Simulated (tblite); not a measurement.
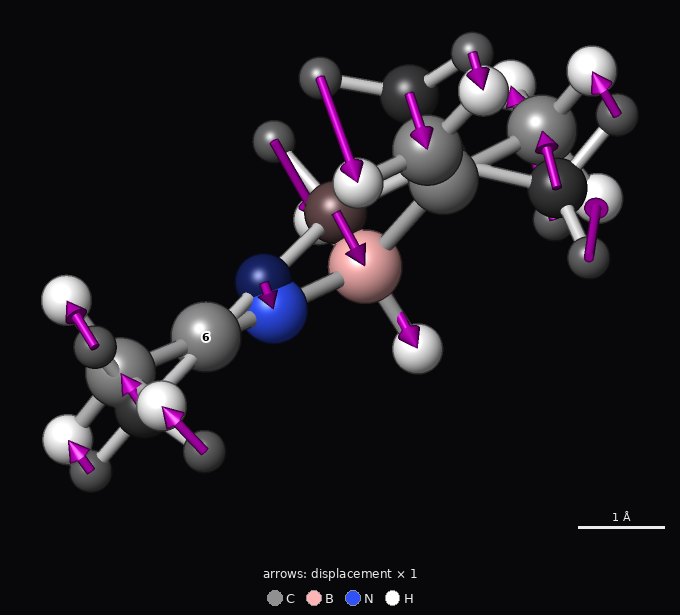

This is a relaxation of C₅H₁₀BN. The starting structure is drawn faded, the final one solid; purple arrows show the displacements, at their true length. The two geometries are superimposed by the best rigid fit.

A ball-and-stick model, seen from a free direction.

Computed with tblite 0.8.0, GFN2-xTB geometry optimisation, gas phase. 

### Which element moves most?

Hydrogen: up to 1.66 Å, against 0.76 Å for carbon.

### What did the optimiser do to the structure, and how much energy did it gain?

After 171 geometry steps the energy has fallen by 0.383 eV. The atom that moves furthest after the best rigid fit is an H atom (1.66 Å). Largest moves by element: H 1.66 Å, C 0.76 Å, B 0.73 Å, N 0.34 Å. Near-neighbour distances that change, for instance: C–C 1.474 → 1.432 Å, B–C 1.580 → 1.621 Å, B–N 1.502 → 1.463 Å, C–C 1.470 → 1.502 Å. Bond angles that change, for instance: C–C–B 115.4° → 126.4°, C–C–B 120.1° → 113.7°, N–B–H 111.5° → 105.8°. Among other motions, groups turn about B–C by about 60°, C–C by about 40°. The run took 1.3 s on 1 thread of Intel(R) Xeon(R) Processor @ 2.70GHz (shared host).
